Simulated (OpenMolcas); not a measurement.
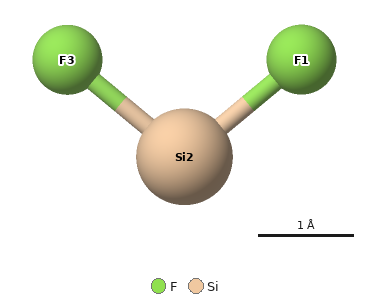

*The input geometry (ball-and-stick view, seen on its broad side; atoms are numbered from 1 in the order of the input).*

Bond lengths as drawn: F–Si 1.60 Å.

# Run report: SiF2, excited-state calculation (part 1 of 2)

SiF2, SMILES F[Si]F, computed with CASSCF/6-31G* (OpenMolcas 26.06).

The geometry comes from this level: PBE0-D4/def2-TZVP.

## The program's output
```
--- Start Module: gateway ---

                                              &GATEWAY

                       available to each process: 1.9 GB of memory, 1 thread

++    Symmetry information:
      ---------------------

                    Character Table for C1

                             E
                    a        1  x, y, xy, Rz, z, xz, Ry, yz, Rx, I
--

++    Basis set information:
      ----------------------

      Basis set label: F.6-31G**....

      Electronic valence basis set:
      ------------------
      Associated Effective Charge   9.000000 au
      Associated Actual Charge      9.000000 au
      Nuclear Model: Point charge

      Shell  nPrim  nBasis  Cartesian Spherical Contaminant
         s      10       3        X
         p       4       2        X
         d       1       1        X

      Basis set label: SI.6-31G**....

      Electronic valence basis set:
      ------------------
      Associated Effective Charge  14.000000 au
      Associated Actual Charge     14.000000 au
      Nuclear Model: Point charge

      Shell  nPrim  nBasis  Cartesian Spherical Contaminant
         s      16       4        X
         p      10       3        X
         d       1       1        X

      Basis set label: F.6-31G**....

      Electronic valence basis set:
      ------------------
      Associated Effective Charge   9.000000 au
      Associated Actual Charge      9.000000 au
      Nuclear Model: Point charge

      Shell  nPrim  nBasis  Cartesian Spherical Contaminant
         s      10       3        X
         p       4       2        X
         d       1       1        X
--

++    Molecular structure info:
      -------------------------

                    ************************************************
                    **** Cartesian Coordinates / bohr, angstrom ****
                    ************************************************

     Center  Label                x              y              z                     x              y              z
        1      F1               0.314261       2.356111       0.433503              0.166300       1.246800       0.229400
        2      SI2             -1.124198      -0.087683      -0.623799             -0.594900      -0.046400      -0.330100
        3      F3               0.809937      -2.268427       0.190295              0.428600      -1.200400       0.100700

                    ***************************************
                    *    InterNuclear Distances / bohr    *
                    ***************************************

               1 F1            2 SI2           3 F3
    1 F1       0.000000
    2 SI2      3.026414        0.000000
    3 F3       4.657381        3.026429        0.000000

                    *******************************************
                    *    InterNuclear Distances / angstrom    *
                    *******************************************

               1 F1            2 SI2           3 F3
    1 F1       0.000000
    2 SI2      1.601509        0.000000
    3 F3       2.464580        1.601517        0.000000
--

            Nuclear Potential Energy            100.65841376 au

--- Stop Module: gateway /rc=_RC_ALL_IS_WELL_ ---

--- Start Module: seward ---

                                              &SEWARD

                       available to each process: 1.9 GB of memory, 1 thread

               SEWARD will generate:
                  Multipole Moment integrals up to order  2
                  Kinetic Energy integrals
                  Nuclear Attraction integrals (point charge)
                  One-Electron Hamiltonian integrals
                  Velocity integrals
                  Orbital angular momentum around ( -0.1530  -0.0119  -0.0849 )
                  Velocity quadrupole around ( -0.1530  -0.0119  -0.0849 )
                  Two-Electron Repulsion integrals

                   Integrals are discarded if absolute value <: 1.00E-14
                   Integral cutoff threshold is set to       <: 1.00E-16

            Nuclear Potential Energy            100.65841376 au

      Basis set specifications :
      Symmetry species         a
      Basis functions           49

--- Stop Module: seward /rc=_RC_ALL_IS_WELL_ ---
--- Module seward spent 1 second ---

--- Start Module: rasscf ---

                                              &RASSCF

                       available to each process: 1.9 GB of memory, 1 thread

      Header of the ONEINT file:
      --------------------------

      OrdInt status: non-squared

      Cartesian coordinates in angstrom:
      -----------------------------------------------------
      No.  Label        X            Y            Z
      -----------------------------------------------------
       1   F1         0.16630000   1.24680000   0.22940000
       2   SI2       -0.59490000  -0.04640000  -0.33010000
       3   F3         0.42860000  -1.20040000   0.10070000
      -----------------------------------------------------
      Nuclear repulsion energy =  100.65841376

++    Wave function specifications:
      -----------------------------

      Number of closed shell electrons          14
      Number of electrons in active shells      18
      Max number of holes in RAS1 space          0
      Max nr of electrons in RAS3 space          0
      Number of inactive orbitals                7
      Number of active orbitals                 12
      Number of secondary orbitals              30
      Spin quantum number                      0.0
      State symmetry                             1
--

++    Orbital specifications:
      -----------------------

      Symmetry species                           1
                                                 a
      Frozen orbitals                            0
      Inactive orbitals                          7
      Active orbitals                           12
      RAS1 orbitals                              0
      RAS2 orbitals                             12
      RAS3 orbitals                              0
      Secondary orbitals                        30
      Deleted orbitals                           0
      Number of basis functions                 49
--

++    CI expansion specifications:
      ----------------------------

      Number of CSFs                         15730
      Number of spin combinations            24310
      Number of determinants                 48400
      Number of root(s) required                 3
      Root chosen for geometry opt.              3
      CI roots used                              1     2     3
      weights                                0.333 0.333 0.333
      highest root included in the CI            3
      max. size of the explicit Hamiltonian    200
--

++    Optimization specifications:
      ----------------------------

      RASSCF algorithm: Conventional
      Maximum number of macro iterations       200
      Maximum number of SX iterations          100
      Threshold for RASSCF energy            1.000E-08
      Threshold for max MO rotation          1.000E-01
      Threshold for max BLB element          1.000E-04
      Level shift parameter                  5.000E-01
      Make Quasi-Newton update
--

      The MO-coefficients are taken from the file:
      step1.ScfOrb
      Title: SCF orbitals

      Total molecular charge    0.00

      ************************************************************************************************************************
      *                                            Wave function control section                                             *
      ************************************************************************************************************************

                                         RASSCF iterations: Energy and convergence statistics
                                         ----------------------------------------------------

          iter iter root      energy       change     param      element    value   shift minimum  type update hh:mm:ss
 Nr of preliminary CI iterations:   5
        1   1   28    0  -487.71356741    0.00E+00  -4.82E-01*  14  31 1  3.47E-02*  0.11   0.00    SX    NO    0:00:05
        2   5   16    0  -487.73437286   -2.08E-02* -1.48E-01*  17  24 1 -9.67E-03*  0.10   0.00    SX    NO    0:00:03
        3   4   16    0  -487.73966322   -5.29E-03* -6.56E-02   18  22 1  5.42E-03*  0.09   0.00    SX    NO    0:00:03
        4   4   17    0  -487.74164748   -1.98E-03* -3.41E-02   18  22 1  3.84E-03*  0.08   0.00    SX    NO    0:00:03
        5   4   16    0  -487.74237243   -7.25E-04* -3.57E-02   18  22 1  2.64E-03*  0.08   2.25    LS   YES    0:00:03
        6   5   15    0  -487.74270674   -3.34E-04*  1.41E-02   10  26 1  1.58E-03*  0.08   1.23    QN   YES    0:00:03
        7   5   12    0  -487.74275593   -4.92E-05*  8.11E-03   10  26 1  6.51E-04*  0.07   1.50    QN   YES    0:00:03
        8   6   12    0  -487.74277091   -1.50E-05*  3.26E-03   16  29 1  2.92E-04*  0.07   1.28    QN   YES    0:00:04
        9   5    9    0  -487.74277338   -2.47E-06* -2.07E-03   10  27 1 -2.17E-04*  0.07   1.40    QN   YES    0:00:03
       10   5    9    0  -487.74277397   -5.90E-07*  7.89E-04   12  29 1  7.80E-05   0.07   1.31    QN   YES    0:00:03
       11   5    8    0  -487.74277409   -1.19E-07* -5.71E-04   18  22 1 -3.52E-05   0.07   1.47    QN   YES    0:00:03
       12   5    6    0  -487.74277413   -3.99E-08* -3.32E-04   10  27 1  2.51E-05   0.07   1.44    QN   YES    0:00:03
       13   4    6    0  -487.74277414   -1.26E-08* -1.23E-04   10  27 1  1.44E-05   0.07   1.37    QN   YES    0:00:03
       14   3    6    0  -487.74277415   -3.22E-09   5.55E-05   17  24 1  4.82E-06   0.07   1.37    QN   YES    0:00:02
      Convergence after 14 iterations
       15   2    6    0  -487.74277415   -1.27E-09   5.55E-05   10  29 1 -3.12E-06   0.07   1.37    QN   YES    0:00:02

      ************************************************************************************************************************
                                                      Wave function printout:
                       occupation of active orbitals, and spin coupling of open shells (u,d: Spin up or down)
      ************************************************************************************************************************

      Note: transformation to natural orbitals
      has been made, which may change the order of the CSFs.

      printout of CI-coefficients larger than  0.05 for root  1
      energy=    -487.924688
      conf/sym  111111111111     Coeff  Weight
             1  222222222000   0.98015 0.96068
             5  222222220200  -0.09822 0.00965
            31  222222220020  -0.07279 0.00530
           807  22u22222d200   0.05192 0.00270

      printout of CI-coefficients larger than  0.05 for root  2
      energy=    -487.702869
      conf/sym  111111111111     Coeff  Weight
             2  22222222ud00   0.98123 0.96282
           847  22u22222du0d   0.05032 0.00253

      printout of CI-coefficients larger than  0.05 for root  3
      energy=    -487.600766
      conf/sym  111111111111     Coeff  Weight
             4  222222u22d00   0.30187 0.09113
            11  22222222u0d0  -0.92989 0.86469
           179  22222ud22200   0.06684 0.00447

      Natural orbitals and occupation numbers for root  1
      sym 1:   1.999912   1.999903   1.993225   1.989184   1.997192   1.994148   1.992372   1.996831   1.957972   0.039381
               0.020739   0.019142

      Natural orbitals and occupation numbers for root  2
      sym 1:   1.999398   1.999676   1.986183   1.980872   1.995026   1.994097   1.993479   1.992263   1.010215   1.009619
               0.014211   0.024961

      Natural orbitals and occupation numbers for root  3
      sym 1:   1.999490   1.999623   1.988536   1.981882   1.994619   1.981086   1.893382   1.993995   1.105263   0.129852
               0.903926   0.028347

      ************************************************************************************************************************
      *                                                    Final results                                                     *
      ************************************************************************************************************************

++    Final optimization conditions:
      ------------------------------

      Average CI energy                            -487.74277415
      RASSCF energy for state  3                   -487.60076566
      Super-CI energy                                -0.00000000
      RASSCF energy change                            0.00000000
      Max change in MO coefficients              -7.605E-05
      Max non-diagonal density matrix element     5.549E-05
      Maximum BLB matrix element                 -3.122E-06
      (orbital pair  10,  29 in symmetry   1)
      Norm of electronic gradient            9.080E-02
--

      Final state energy(ies):
      ------------------------

::    RASSCF root number  1 Total energy:   -487.92468815
::    RASSCF root number  2 Total energy:   -487.70286863
::    RASSCF root number  3 Total energy:   -487.60076566

++    Molecular orbitals:
      -------------------

      Pseudonatural active orbitals and approximate occupation numbers

      Molecular orbitals for symmetry species 1: a

      Orbital                 1         2         3         4         5         6         7         8         9        10
      Energy           -68.8701  -26.3425  -26.3371   -6.2147   -4.3219   -4.3198   -4.3196   -1.5674   -1.5476   -0.8324
      Occ. No.           2.0000    2.0000    2.0000    2.0000    2.0000    2.0000    2.0000    1.9994    1.9997    1.9884
```

Cost: the OpenMolcas run behind this (3 atoms in its input) took 60 s (wall time) on one thread of Intel Xeon Platinum 8259CL (Skylake/Cascade Lake). The command was `pymolcas step2.inp > step2.log`. The host was shared with other jobs.
